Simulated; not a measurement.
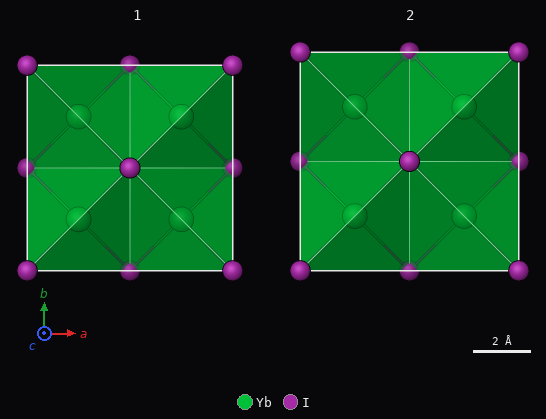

Two geometries of solid Yb$_{2}$I (a generated structure, set up in Fm-3m), drawn at one scale. One is the start of a relaxation, the other its converged end. Style: polyhedral. Shown: the conventional cell (4 times the calculation's cell), along the c axis. Lengths and directions refer to the drawn axes.

Method: DFT PBE, scalar-relativistic, plane waves, PAW. Set-up: plane-wave cutoff 420 eV; k-point mesh 12 × 12 × 12; occupations gaussian; smearing width 0.1 eV; no spin polarisation; cell and atoms relaxed; force threshold 0.01 eV/Å; at most 80 steps.

> Which of the two is the end point?

Structure 2 is the relaxed one. Over 3 accepted moves (4 points after the start) the energy falls by 60.2 meV per atom. All forces vanish by symmetry, so only the cell relaxes. The pressure goes from 3.03 to 0.02 GPa. At 1 point the geometry stayed and the basis and grid were re-selected for the new cell (energy shift of 2.2 meV per atom at most each time). No atom moves by more than 0.005 Å relative to the cell. The drawn cell changes as follows: a = b = c 7.303 → 7.769 Å (+6.4 %); the volume changes by +20.4 %. Near-neighbour distances that change, for instance: I–Yb 3.162 → 3.364 Å. The space group stays Fm-3m (No. 225).

Limits of the set-up: 4f states are treated without a Hubbard U.

The PBE cell relaxation behind this (3 atoms in its input) took 1.8 min of wall time on one thread of Arm Neoverse V1, with a peak memory of 0.54 GiB. Command: `dft run input.yaml --threads 1 --pin off --max-ram 2048MiB --backend cpu --events-out ev --progress --plain --runs-dir out`. The host was shared, so the time is rough. The program was a development build.
